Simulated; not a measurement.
**CH₆FNSn (SMILES C[NH2+][SnH-][F]): density, localisation and related maps**

Input

```
crystal:
  periodic: [false, false, false]
  atoms:
    - {symbol: C, position_ang: [1.669316, 0.021261, -0.326341]}
    - {symbol: F, position_ang: [0.953570, -2.763574, 2.033635]}
    - {symbol: N, position_ang: [0.643661, -0.917451, 0.107474]}
    - {symbol: Sn, position_ang: [1.030343, -3.266566, 0.087888]}
    - {symbol: H, position_ang: [1.455460, 1.059687, -0.024315]}
    - {symbol: H, position_ang: [2.636051, -0.273002, 0.106012]}
    - {symbol: H, position_ang: [-0.277774, -0.679250, -0.256820]}
    - {symbol: H, position_ang: [0.570823, -0.969115, 1.130989]}
    - {symbol: H, position_ang: [-0.758307, -3.380454, -0.084195]}
    - {symbol: H, position_ang: [1.769357, -0.009584, -1.420458]}
basis:
  gaussian:
    orbitals: def2-TZVPD
hamiltonian:
  xc: pbe0
output: {forces: true, orbitals: {seedname: orbitals}}
```

Command:

```sh
dft run input.yaml --threads 2 --pin off --max-ram 4350MiB --events-out events.jsonl --progress --plain --runs-dir runs
```

Geometry: PBE0-D3(BJ)/def2-SVP; core potentials replace the inner electrons of Sn.

These are results of isolated molecule in a Gaussian basis; Kohn-Sham density functional theory, functional PBE0, not measurements.

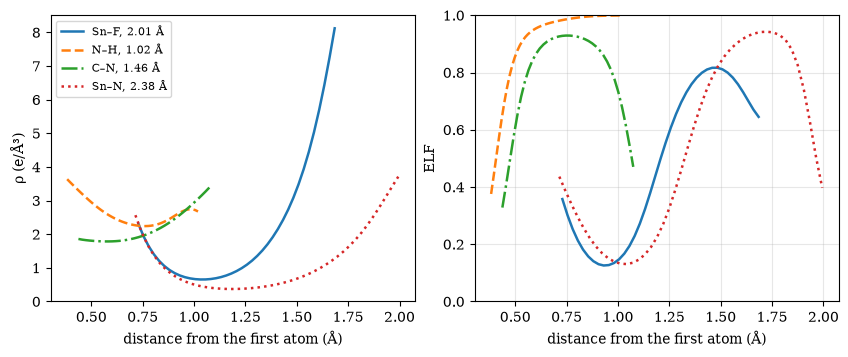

Figure 1. Electron density and ELF along straight lines between neighbouring atoms. The curves leave out the atomic cores.

### Compare the contacts.

Sn–F (2.01 Å): ρ at the midpoint is about 0.66 e/Å³; the ELF peaks at about 0.80 in the valence shell of F, 0.5 Å from its nucleus, and drops to about 0.15 between the two atoms.
N–H (1.02 Å): the density is about 2.9 e/Å³ at the midpoint; the ELF climbs to about 1 towards the hydrogen, as it does in any bond to H: a covalent bond by its length.
C–N (1.46 Å): ρ at the midpoint is about 1.9 e/Å³; the ELF peaks at about 0.95 between the atoms: a shared electron pair.
Sn–N (2.38 Å): ρ at the midpoint is about 0.37 e/Å³; the ELF peaks at about 0.95 in the valence shell of N, 0.7 Å from its nucleus, and drops to about 0.15 between the two atoms.

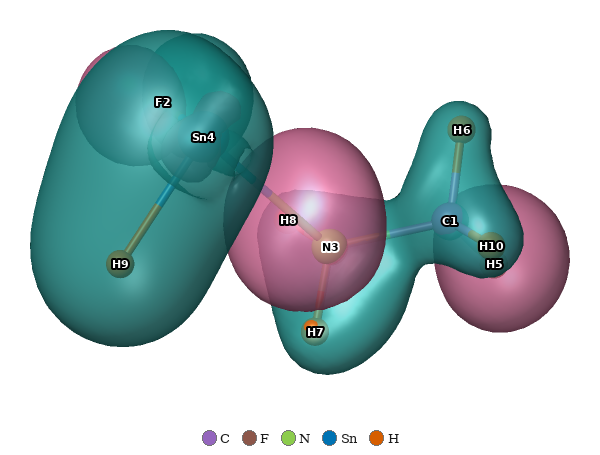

Figure 2. The HOMO−1 at ±0.08 Å⁻³ᐟ² (teal and pink are the two phases), seen at a tilt.

### Describe this orbital and give its energy.

It lies mainly on N3 (about 30 %), Sn4 (about 25 %), H9 (about 15 %), F2 (about 10 %) and C1 (about 5 %). Its energy is −8.62 eV.

The run behind this (10 atoms in its input) took 6.3 s (wall time) on 2 threads of Arm Neoverse V2. The host was shared with other jobs. The program was a development build.
